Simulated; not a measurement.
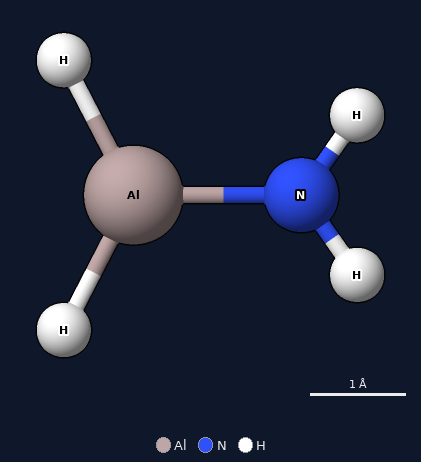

Figure 1. The starting structure (ball-and-stick view, seen on its broad side). Sticks mark near contacts. Bond lengths as drawn: Al–H 1.60 Å, Al–N 1.77 Å and H–N 1.02 Å.

## Molecular dynamics of AlNH4 (part 1 of 2)

- system: AlNH4
- method: RKS LDA/def2-SVP

It belongs to a series of runs on one base structure; here: dynamics from the start.

Log:
```
Engine: dft, aarch64-unknown-linux-gnu
Functional definition: SPW92
  exchange = slater_x
  correlation = pw_c
597 factors; their error is unknown
mean field evaluation 1: about -8098.0698 eV, gradient 6.6e1 eV
mean field evaluation 2: about -8048.1289 eV, gradient 1.3e2 eV
mean field evaluation 4: about -8107.1849 eV, gradient 4.3e0 eV
mean field evaluation 8: about -8107.2688 eV, gradient 4.2e-2 eV
mean field evaluation 16: about -8107.2395 eV, gradient 2.8e-5 eV
mean field -8107.23952147 eV, -297.9355571297 hartree, gradient 2.8e-5 eV, S^2 0.000000; 0 other end points of the search recorded, 0 dependent functions left out
the calculation of the forces begins
reference -8107.23955564 eV, -297.9355583856 hartree; 12, 12 occupied and 40, 40 virtual orbitals, 597 factors
md step     0: t =     0.00 fs  T =  2000.0 K  F+E_penalty+E_count = -8107.23952147 eV  E_kin = 1.034080 eV  conserved = -8106.20544148 eV  (23 SCF iters)
these checks for a lower state are left out or cut short: starts, cluster_reference, orbital_swaps, neighbouring_geometries, increment
597 factors; their error is unknown
mean field -8107.19704413 eV, -297.9339961163 hartree, gradient 1.4e-5 eV, S^2 0.000000; 0 other end points of the search recorded, 0 dependent functions left out
the calculation of the forces begins
reference -8107.19707804 eV, -297.9339973624 hartree; 12, 12 occupied and 40, 40 virtual orbitals, 597 factors
md step     1: t =     0.50 fs  T =  1917.6 K  F+E_penalty+E_count = -8107.19704413 eV  E_kin = 0.991462 eV  conserved = -8106.20558233 eV  (25 SCF iters)
[... from here on the SCF iterations and repeated set-up lines of each step are left out, up to the last step ...]
md step     2: t =     1.00 fs  T =  1690.2 K  F+E_penalty+E_count = -8107.07701022 eV  E_kin = 0.873879 eV  conserved = -8106.20313402 eV  (25 SCF iters)
md step     3: t =     1.50 fs  T =  1397.8 K  F+E_penalty+E_count = -8106.92156831 eV  E_kin = 0.722728 eV  conserved = -8106.19885185 eV  (25 SCF iters)
md step     4: t =     2.00 fs  T =  1163.5 K  F+E_penalty+E_count = -8106.79734738 eV  E_kin = 0.601591 eV  conserved = -8106.19578401 eV  (25 SCF iters)
md step     5: t =     2.50 fs  T =  1072.4 K  F+E_penalty+E_count = -8106.75076814 eV  E_kin = 0.554478 eV  conserved = -8106.19634466 eV  (25 SCF iters)
md step     6: t =     3.00 fs  T =  1112.2 K  F+E_penalty+E_count = -8106.77425504 eV  E_kin = 0.575042 eV  conserved = -8106.19930598 eV  (25 SCF iters)
md step     7: t =     3.50 fs  T =  1201.4 K  F+E_penalty+E_count = -8106.82277521 eV  E_kin = 0.621158 eV  conserved = -8106.20176474 eV  (25 SCF iters)
md step     8: t =     4.00 fs  T =  1263.3 K  F+E_penalty+E_count = -8106.85544646 eV  E_kin = 0.653192 eV  conserved = -8106.20247308 eV  (25 SCF iters)
md step     9: t =     4.50 fs  T =  1266.3 K  F+E_penalty+E_count = -8106.85638497 eV  E_kin = 0.654745 eV  conserved = -8106.20194324 eV  (25 SCF iters)
md step    10: t =     5.00 fs  T =  1216.6 K  F+E_penalty+E_count = -8106.82966506 eV  E_kin = 0.629054 eV  conserved = -8106.20100956 eV  (26 SCF iters)
md step    11: t =     5.50 fs  T =  1136.8 K  F+E_penalty+E_count = -8106.78737929 eV  E_kin = 0.587756 eV  conserved = -8106.20012410 eV  (26 SCF iters)
md step    12: t =     6.00 fs  T =  1050.8 K  F+E_penalty+E_count = -8106.74212623 eV  E_kin = 0.543318 eV  conserved = -8106.19941602 eV  (26 SCF iters)
md step    13: t =     6.50 fs  T =   978.8 K  F+E_penalty+E_count = -8106.70424425 eV  E_kin = 0.506055 eV  conserved = -8106.19890875 eV  (27 SCF iters)
md step    14: t =     7.00 fs  T =   934.5 K  F+E_penalty+E_count = -8106.68095985 eV  E_kin = 0.483159 eV  conserved = -8106.19863764 eV  (27 SCF iters)
md step    15: t =     7.50 fs  T =   924.4 K  F+E_penalty+E_count = -8106.67563971 eV  E_kin = 0.477928 eV  conserved = -8106.19867666 eV  (27 SCF iters)
md step    16: t =     8.00 fs  T =   945.1 K  F+E_penalty+E_count = -8106.68667960 eV  E_kin = 0.488671 eV  conserved = -8106.19911469 eV  (26 SCF iters)
md step    17: t =     8.50 fs  T =   981.7 K  F+E_penalty+E_count = -8106.70633331 eV  E_kin = 0.507589 eV  conserved = -8106.20000881 eV  (26 SCF iters)
md step    18: t =     9.00 fs  T =  1006.4 K  F+E_penalty+E_count = -8106.72022874 eV  E_kin = 0.520372 eV  conserved = -8106.20129814 eV  (25 SCF iters)
md step    19: t =     9.50 fs  T =   982.4 K  F+E_penalty+E_count = -8106.70893759 eV  E_kin = 0.507915 eV  conserved = -8106.20265475 eV  (26 SCF iters)
md step    20: t =    10.00 fs  T =   874.7 K  F+E_penalty+E_count = -8106.65374547 eV  E_kin = 0.452234 eV  conserved = -8106.20333326 eV  (26 SCF iters)
md step    21: t =    10.50 fs  T =   673.1 K  F+E_penalty+E_count = -8106.54835079 eV  E_kin = 0.348029 eV  conserved = -8106.20231234 eV  (26 SCF iters)
md step    22: t =    11.00 fs  T =   418.0 K  F+E_penalty+E_count = -8106.41321880 eV  E_kin = 0.216110 eV  conserved = -8106.19922772 eV  (26 SCF iters)
md step    23: t =    11.50 fs  T =   202.7 K  F+E_penalty+E_count = -8106.29833424 eV  E_kin = 0.104828 eV  conserved = -8106.19570458 eV  (26 SCF iters)
md step    24: t =    12.00 fs  T =   125.3 K  F+E_penalty+E_count = -8106.25726503 eV  E_kin = 0.064778 eV  conserved = -8106.19473157 eV  (26 SCF iters)
md step    25: t =    12.50 fs  T =   211.8 K  F+E_penalty+E_count = -8106.30447016 eV  E_kin = 0.109506 eV  conserved = -8106.19725948 eV  (27 SCF iters)
md step    26: t =    13.00 fs  T =   394.0 K  F+E_penalty+E_count = -8106.40219747 eV  E_kin = 0.203710 eV  conserved = -8106.20088290 eV  (26 SCF iters)
md step    27: t =    13.50 fs  T =   568.1 K  F+E_penalty+E_count = -8106.49406582 eV  E_kin = 0.293705 eV  conserved = -8106.20292381 eV  (26 SCF iters)
md step    28: t =    14.00 fs  T =   666.6 K  F+E_penalty+E_count = -8106.54471891 eV  E_kin = 0.344684 eV  conserved = -8106.20282582 eV  (26 SCF iters)
md step    29: t =    14.50 fs  T =   681.6 K  F+E_penalty+E_count = -8106.55084019 eV  E_kin = 0.352412 eV  conserved = -8106.20147858 eV  (26 SCF iters)
md step    30: t =    15.00 fs  T =   644.6 K  F+E_penalty+E_count = -8106.52983269 eV  E_kin = 0.333285 eV  conserved = -8106.19986497 eV  (26 SCF iters)
md step    31: t =    15.50 fs  T =   599.9 K  F+E_penalty+E_count = -8106.50513793 eV  E_kin = 0.310172 eV  conserved = -8106.19854399 eV  (27 SCF iters)
md step    32: t =    16.00 fs  T =   586.2 K  F+E_penalty+E_count = -8106.49699288 eV  E_kin = 0.303111 eV  conserved = -8106.19772069 eV  (27 SCF iters)
md step    33: t =    16.50 fs  T =   629.0 K  F+E_penalty+E_count = -8106.51851062 eV  E_kin = 0.325197 eV  conserved = -8106.19743010 eV  (27 SCF iters)
md step    34: t =    17.00 fs  T =   737.7 K  F+E_penalty+E_count = -8106.57461706 eV  E_kin = 0.381397 eV  conserved = -8106.19766140 eV  (27 SCF iters)
md step    35: t =    17.50 fs  T =   906.0 K  F+E_penalty+E_count = -8106.66198097 eV  E_kin = 0.468419 eV  conserved = -8106.19840824 eV  (27 SCF iters)
md step    36: t =    18.00 fs  T =  1111.7 K  F+E_penalty+E_count = -8106.76912339 eV  E_kin = 0.574815 eV  conserved = -8106.19966583 eV  (27 SCF iters)
md step    37: t =    18.50 fs  T =  1317.8 K  F+E_penalty+E_count = -8106.87675537 eV  E_kin = 0.681370 eV  conserved = -8106.20137208 eV  (25 SCF iters)
md step    38: t =    19.00 fs  T =  1475.1 K  F+E_penalty+E_count = -8106.95925524 eV  E_kin = 0.762700 eV  conserved = -8106.20327886 eV  (25 SCF iters)
md step    39: t =    19.50 fs  T =  1531.8 K  F+E_penalty+E_count = -8106.98922043 eV  E_kin = 0.791988 eV  conserved = -8106.20476101 eV  (25 SCF iters)
md step    40: t =    20.00 fs  T =  1453.0 K  F+E_penalty+E_count = -8106.94766227 eV  E_kin = 0.751259 eV  conserved = -8106.20474093 eV  (25 SCF iters)
md step    41: t =    20.50 fs  T =  1251.1 K  F+E_penalty+E_count = -8106.84001802 eV  E_kin = 0.646859 eV  conserved = -8106.20223899 eV  (25 SCF iters)
md step    42: t =    21.00 fs  T =  1006.7 K  F+E_penalty+E_count = -8106.70866372 eV  E_kin = 0.520521 eV  conserved = -8106.19785491 eV  (25 SCF iters)
md step    43: t =    21.50 fs  T =   844.8 K  F+E_penalty+E_count = -8106.62113924 eV  E_kin = 0.436804 eV  conserved = -8106.19457779 eV  (25 SCF iters)
md step    44: t =    22.00 fs  T =   854.5 K  F+E_penalty+E_count = -8106.62623416 eV  E_kin = 0.441789 eV  conserved = -8106.19518801 eV  (25 SCF iters)
md step    45: t =    22.50 fs  T =  1021.0 K  F+E_penalty+E_count = -8106.71539028 eV  E_kin = 0.527906 eV  conserved = -8106.19879298 eV  (25 SCF iters)
md step    46: t =    23.00 fs  T =  1246.5 K  F+E_penalty+E_count = -8106.83471759 eV  E_kin = 0.644513 eV  conserved = -8106.20221280 eV  (25 SCF iters)
md step    47: t =    23.50 fs  T =  1429.6 K  F+E_penalty+E_count = -8106.92994720 eV  E_kin = 0.739143 eV  conserved = -8106.20365287 eV  (25 SCF iters)
md step    48: t =    24.00 fs  T =  1518.5 K  F+E_penalty+E_count = -8106.97470700 eV  E_kin = 0.785143 eV  conserved = -8106.20334963 eV  (25 SCF iters)
md step    49: t =    24.50 fs  T =  1512.9 K  F+E_penalty+E_count = -8106.96967710 eV  E_kin = 0.782241 eV  conserved = -8106.20219565 eV  (25 SCF iters)
md step    50: t =    25.00 fs  T =  1440.9 K  F+E_penalty+E_count = -8106.93013289 eV  E_kin = 0.744998 eV  conserved = -8106.20085405 eV  (25 SCF iters)
md step    51: t =    25.50 fs  T =  1339.3 K  F+E_penalty+E_count = -8106.87551358 eV  E_kin = 0.692488 eV  conserved = -8106.19965956 eV  (25 SCF iters)
md step    52: t =    26.00 fs  T =  1242.4 K  F+E_penalty+E_count = -8106.82362321 eV  E_kin = 0.642349 eV  conserved = -8106.19876963 eV  (25 SCF iters)
md step    53: t =    26.50 fs  T =  1175.4 K  F+E_penalty+E_count = -8106.78771421 eV  E_kin = 0.607750 eV  conserved = -8106.19827897 eV  (25 SCF iters)
md step    54: t =    27.00 fs  T =  1151.9 K  F+E_penalty+E_count = -8106.77475324 eV  E_kin = 0.595597 eV  conserved = -8106.19827361 eV  (26 SCF iters)
md step    55: t =    27.50 fs  T =  1170.4 K  F+E_penalty+E_count = -8106.78403211 eV  E_kin = 0.605125 eV  conserved = -8106.19883876 eV  (26 SCF iters)
md step    56: t =    28.00 fs  T =  1212.3 K  F+E_penalty+E_count = -8106.80602502 eV  E_kin = 0.626788 eV  conserved = -8106.20001750 eV  (26 SCF iters)
md step    57: t =    28.50 fs  T =  1242.0 K  F+E_penalty+E_count = -8106.82220470 eV  E_kin = 0.642188 eV  conserved = -8106.20168571 eV  (24 SCF iters)
md step    58: t =    29.00 fs  T =  1212.7 K  F+E_penalty+E_count = -8106.80777185 eV  E_kin = 0.627016 eV  conserved = -8106.20332621 eV  (25 SCF iters)
md step    59: t =    29.50 fs  T =  1083.3 K  F+E_penalty+E_count = -8106.74050852 eV  E_kin = 0.560092 eV  conserved = -8106.20384350 eV  (25 SCF iters)
md step    60: t =    30.00 fs  T =   850.5 K  F+E_penalty+E_count = -8106.61754365 eV  E_kin = 0.439725 eV  conserved = -8106.20197911 eV  (25 SCF iters)
md step    61: t =    30.50 fs  T =   578.5 K  F+E_penalty+E_count = -8106.47228228 eV  E_kin = 0.299101 eV  conserved = -8106.19789469 eV  (25 SCF iters)
md step    62: t =    31.00 fs  T =   385.2 K  F+E_penalty+E_count = -8106.36857296 eV  E_kin = 0.199175 eV  conserved = -8106.19449439 eV  (25 SCF iters)
md step    63: t =    31.50 fs  T =   362.9 K  F+E_penalty+E_count = -8106.35722922 eV  E_kin = 0.187623 eV  conserved = -8106.19500806 eV  (25 SCF iters)
md step    64: t =    32.00 fs  T =   498.9 K  F+E_penalty+E_count = -8106.43095073 eV  E_kin = 0.257966 eV  conserved = -8106.19874756 eV  (25 SCF iters)
md step    65: t =    32.50 fs  T =   691.6 K  F+E_penalty+E_count = -8106.53345923 eV  E_kin = 0.357560 eV  conserved = -8106.20217388 eV  (25 SCF iters)
md step    66: t =    33.00 fs  T =   837.7 K  F+E_penalty+E_count = -8106.60941180 eV  E_kin = 0.433102 eV  conserved = -8106.20325518 eV  (26 SCF iters)
md step    67: t =    33.50 fs  T =   893.3 K  F+E_penalty+E_count = -8106.63657678 eV  E_kin = 0.461895 eV  conserved = -8106.20240103 eV  (26 SCF iters)
md step    68: t =    34.00 fs  T =   872.0 K  F+E_penalty+E_count = -8106.62311715 eV  E_kin = 0.450844 eV  conserved = -8106.20079518 eV  (26 SCF iters)
md step    69: t =    34.50 fs  T =   814.3 K  F+E_penalty+E_count = -8106.59102030 eV  E_kin = 0.421050 eV  conserved = -8106.19927334 eV  (26 SCF iters)
md step    70: t =    35.00 fs  T =   763.5 K  F+E_penalty+E_count = -8106.56290692 eV  E_kin = 0.394751 eV  conserved = -8106.19820146 eV  (26 SCF iters)
md step    71: t =    35.50 fs  T =   751.6 K  F+E_penalty+E_count = -8106.55552020 eV  E_kin = 0.388612 eV  conserved = -8106.19768178 eV  (26 SCF iters)
md step    72: t =    36.00 fs  T =   795.4 K  F+E_penalty+E_count = -8106.57744628 eV  E_kin = 0.411253 eV  conserved = -8106.19772292 eV  (26 SCF iters)
md step    73: t =    36.50 fs  T =   894.8 K  F+E_penalty+E_count = -8106.62858488 eV  E_kin = 0.462634 eV  conserved = -8106.19832085 eV  (26 SCF iters)
md step    74: t =    37.00 fs  T =  1032.8 K  F+E_penalty+E_count = -8106.70011652 eV  E_kin = 0.533993 eV  conserved = -8106.19946798 eV  (26 SCF iters)
md step    75: t =    37.50 fs  T =  1176.2 K  F+E_penalty+E_count = -8106.77479174 eV  E_kin = 0.608164 eV  conserved = -8106.20110378 eV  (26 SCF iters)
md step    76: t =    38.00 fs  T =  1278.6 K  F+E_penalty+E_count = -8106.82833173 eV  E_kin = 0.661095 eV  conserved = -8106.20298601 eV  (25 SCF iters)
md step    77: t =    38.50 fs  T =  1289.0 K  F+E_penalty+E_count = -8106.83387678 eV  E_kin = 0.666481 eV  conserved = -8106.20449038 eV  (25 SCF iters)
md step    78: t =    39.00 fs  T =  1172.3 K  F+E_penalty+E_count = -8106.77223209 eV  E_kin = 0.606123 eV  conserved = -8106.20450827 eV  (25 SCF iters)
md step    79: t =    39.50 fs  T =   940.1 K  F+E_penalty+E_count = -8106.64850189 eV  E_kin = 0.486068 eV  conserved = -8106.20196438 eV  (25 SCF iters)
md step    80: t =    40.00 fs  T =   675.2 K  F+E_penalty+E_count = -8106.50607152 eV  E_kin = 0.349115 eV  conserved = -8106.19736553 eV  (25 SCF iters)
md step    81: t =    40.50 fs  T =   509.3 K  F+E_penalty+E_count = -8106.41602805 eV  E_kin = 0.263304 eV  conserved = -8106.19378849 eV  (25 SCF iters)
md step    82: t =    41.00 fs  T =   539.9 K  F+E_penalty+E_count = -8106.43177769 eV  E_kin = 0.279147 eV  conserved = -8106.19428652 eV  (25 SCF iters)
md step    83: t =    41.50 fs  T =   755.9 K  F+E_penalty+E_count = -8106.54655219 eV  E_kin = 0.390850 eV  conserved = -8106.19810236 eV  (25 SCF iters)
md step    84: t =    42.00 fs  T =  1053.8 K  F+E_penalty+E_count = -8106.70334582 eV  E_kin = 0.544864 eV  conserved = -8106.20193834 eV  (25 SCF iters)
md step    85: t =    42.50 fs  T =  1319.7 K  F+E_penalty+E_count = -8106.84130042 eV  E_kin = 0.682324 eV  conserved = -8106.20383386 eV  (25 SCF iters)
md step    86: t =    43.00 fs  T =  1487.5 K  F+E_penalty+E_count = -8106.92647407 eV  E_kin = 0.769102 eV  conserved = -8106.20390263 eV  (25 SCF iters)
md step    87: t =    43.50 fs  T =  1544.3 K  F+E_penalty+E_count = -8106.95306913 eV  E_kin = 0.798473 eV  conserved = -8106.20294756 eV  (26 SCF iters)
md step    88: t =    44.00 fs  T =  1510.8 K  F+E_penalty+E_count = -8106.93251914 eV  E_kin = 0.781118 eV  conserved = -8106.20159905 eV  (26 SCF iters)
md step    89: t =    44.50 fs  T =  1422.5 K  F+E_penalty+E_count = -8106.88371382 eV  E_kin = 0.735473 eV  conserved = -8106.20022528 eV  (26 SCF iters)
md step    90: t =    45.00 fs  T =  1318.0 K  F+E_penalty+E_count = -8106.82682057 eV  E_kin = 0.681439 eV  conserved = -8106.19904812 eV  (26 SCF iters)
md step    91: t =    45.50 fs  T =  1230.9 K  F+E_penalty+E_count = -8106.77942192 eV  E_kin = 0.636449 eV  conserved = -8106.19821717 eV  (27 SCF iters)
md step    92: t =    46.00 fs  T =  1185.2 K  F+E_penalty+E_count = -8106.75388028 eV  E_kin = 0.612790 eV  conserved = -8106.19784566 eV  (27 SCF iters)
md step    93: t =    46.50 fs  T =  1190.7 K  F+E_penalty+E_count = -8106.75538425 eV  E_kin = 0.615615 eV  conserved = -8106.19802660 eV  (27 SCF iters)
md step    94: t =    47.00 fs  T =  1240.6 K  F+E_penalty+E_count = -8106.78047388 eV  E_kin = 0.641464 eV  conserved = -8106.19881870 eV  (27 SCF iters)
md step    95: t =    47.50 fs  T =  1310.5 K  F+E_penalty+E_count = -8106.81632727 eV  E_kin = 0.677607 eV  conserved = -8106.20017371 eV  (26 SCF iters)
md step    96: t =    48.00 fs  T =  1360.4 K  F+E_penalty+E_count = -8106.84197890 eV  E_kin = 0.703390 eV  conserved = -8106.20177870 eV  (25 SCF iters)
md step    97: t =    48.50 fs  T =  1345.8 K  F+E_penalty+E_count = -8106.83376430 eV  E_kin = 0.695848 eV  conserved = -8106.20288014 eV  (26 SCF iters)
md step    98: t =    49.00 fs  T =  1240.5 K  F+E_penalty+E_count = -8106.77713435 eV  E_kin = 0.641407 eV  conserved = -8106.20240130 eV  (26 SCF iters)
md step    99: t =    49.50 fs  T =  1064.6 K  F+E_penalty+E_count = -8106.68206502 eV  E_kin = 0.550436 eV  conserved = -8106.19984165 eV  (26 SCF iters)
md step   100: t =    50.00 fs  T =   892.5 K  F+E_penalty+E_count = -8106.58847686 eV  E_kin = 0.461458 eV  conserved = -8106.19655158 eV  (27 SCF iters)
md step   101: t =    50.50 fs  T =   813.7 K  F+E_penalty+E_count = -8106.54520952 eV  E_kin = 0.420716 eV  conserved = -8106.19519232 eV  (26 SCF iters)
md step   102: t =    51.00 fs  T =   865.5 K  F+E_penalty+E_count = -8106.57238585 eV  E_kin = 0.447474 eV  conserved = -8106.19677309 eV  (26 SCF iters)
md step   103: t =    51.50 fs  T =  1007.0 K  F+E_penalty+E_count = -8106.64703125 eV  E_kin = 0.520670 eV  conserved = -8106.19953488 eV  (26 SCF iters)
md step   104: t =    52.00 fs  T =  1160.7 K  F+E_penalty+E_count = -8106.72682693 eV  E_kin = 0.600112 eV  conserved = -8106.20142560 eV  (26 SCF iters)
md step   105: t =    52.50 fs  T =  1266.3 K  F+E_penalty+E_count = -8106.78016198 eV  E_kin = 0.654709 eV  conserved = -8106.20189993 eV  (26 SCF iters)
md step   106: t =    53.00 fs  T =  1302.2 K  F+E_penalty+E_count = -8106.79636579 eV  E_kin = 0.673269 eV  conserved = -8106.20139832 eV  (26 SCF iters)
md step   107: t =    53.50 fs  T =  1277.3 K  F+E_penalty+E_count = -8106.78069947 eV  E_kin = 0.660404 eV  conserved = -8106.20047452 eV  (26 SCF iters)
md step   108: t =    54.00 fs  T =  1216.0 K  F+E_penalty+E_count = -8106.74624202 eV  E_kin = 0.628730 eV  conserved = -8106.19952092 eV  (27 SCF iters)
md step   109: t =    54.50 fs  T =  1146.1 K  F+E_penalty+E_count = -8106.70758500 eV  E_kin = 0.592561 eV  conserved = -8106.19878300 eV  (27 SCF iters)
md step   110: t =    55.00 fs  T =  1090.3 K  F+E_penalty+E_count = -8106.67667455 eV  E_kin = 0.563710 eV  conserved = -8106.19839521 eV  (27 SCF iters)
md step   111: t =    55.50 fs  T =  1061.9 K  F+E_penalty+E_count = -8106.66040707 eV  E_kin = 0.549058 eV  conserved = -8106.19840519 eV  (27 SCF iters)
md step   112: t =    56.00 fs  T =  1062.8 K  F+E_penalty+E_count = -8106.65964337 eV  E_kin = 0.549521 eV  conserved = -8106.19879867 eV  (27 SCF iters)
md step   113: t =    56.50 fs  T =  1083.3 K  F+E_penalty+E_count = -8106.66929328 eV  E_kin = 0.560104 eV  conserved = -8106.19951938 eV  (27 SCF iters)
md step   114: t =    57.00 fs  T =  1103.9 K  F+E_penalty+E_count = -8106.67918396 eV  E_kin = 0.570740 eV  conserved = -8106.20047487 eV  (26 SCF iters)
md step   115: t =    57.50 fs  T =  1098.4 K  F+E_penalty+E_count = -8106.67566098 eV  E_kin = 0.567912 eV  conserved = -8106.20150993 eV  (24 SCF iters)
md step   116: t =    58.00 fs  T =  1039.6 K  F+E_penalty+E_count = -8106.64439525 eV  E_kin = 0.537534 eV  conserved = -8106.20231709 eV  (25 SCF iters)
md step   117: t =    58.50 fs  T =   909.6 K  F+E_penalty+E_count = -8106.57563508 eV  E_kin = 0.470313 eV  conserved = -8106.20233901 eV  (25 SCF iters)
md step   118: t =    59.00 fs  T =   716.3 K  F+E_penalty+E_count = -8106.47293873 eV  E_kin = 0.370368 eV  conserved = -8106.20090311 eV  (25 SCF iters)
md step   119: t =    59.50 fs  T =   510.3 K  F+E_penalty+E_count = -8106.36246623 eV  E_kin = 0.263843 eV  conserved = -8106.19796117 eV  (25 SCF iters)
md step   120: t =    60.00 fs  T =   380.5 K  F+E_penalty+E_count = -8106.29165580 eV  E_kin = 0.196714 eV  conserved = -8106.19501934 eV  (25 SCF iters)
md step   121: t =    60.50 fs  T =   409.6 K  F+E_penalty+E_count = -8106.30551917 eV  E_kin = 0.211772 eV  conserved = -8106.19449072 eV  (25 SCF iters)
md step   122: t =    61.00 fs  T =   611.6 K  F+E_penalty+E_count = -8106.41174775 eV  E_kin = 0.316221 eV  conserved = -8106.19714355 eV  (25 SCF iters)
md step   123: t =    61.50 fs  T =   912.0 K  F+E_penalty+E_count = -8106.56970874 eV  E_kin = 0.471543 eV  conserved = -8106.20110182 eV  (25 SCF iters)
```

Timing: the LDA/def2-SVP dynamics run behind this (6 atoms in its input) needed 85 s of wall time on one thread of Arm Neoverse V2, with a peak memory of 0.094 GiB. Command: `dft run input.yaml --threads 1 --pin off --max-ram 2048MiB --backend cpu --events-out ev --progress --plain --runs-dir out`. The host was shared with other jobs. The program was a development build.
